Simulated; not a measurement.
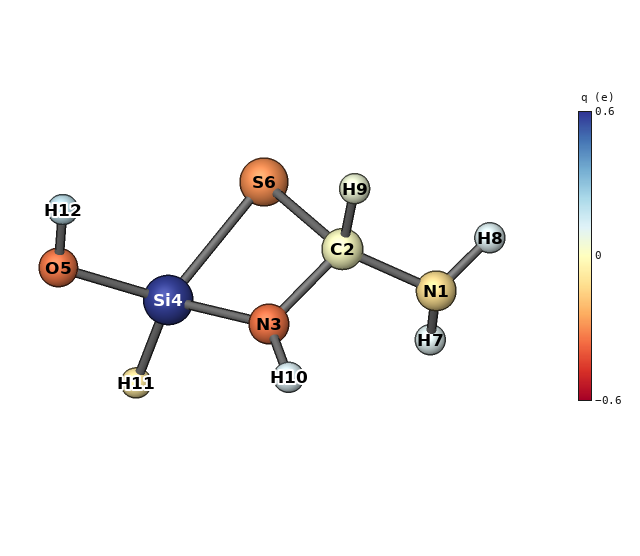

Atoms are coloured by their Mulliken charges. The computed structure is the end point of a PBE-D4/def2-SVP optimisation. No frequency run is at hand to confirm it as a minimum. Level of theory: RKS PBE-D4/def2-SVP.

List the Mulliken charges.

| atom | value (e) |
| --- | --- |
| N1 | −0.11 |
| C2 | 0.01 |
| N3 | −0.34 |
| Si4 | 0.58 |
| O5 | −0.34 |
| S6 | −0.29 |
| H7 | 0.11 |
| H8 | 0.11 |
| H9 | 0.05 |
| H10 | 0.12 |
| H11 | −0.08 |
| H12 | 0.19 |

Mulliken values depend strongly on the basis set and can even reverse the polarity of a bond.

Time and hardware: the run behind this (12 atoms in its input) took 51 s (wall time) on 2 threads of AMD EPYC 7R13. The host was shared, so the time is rough. The program was a development build.
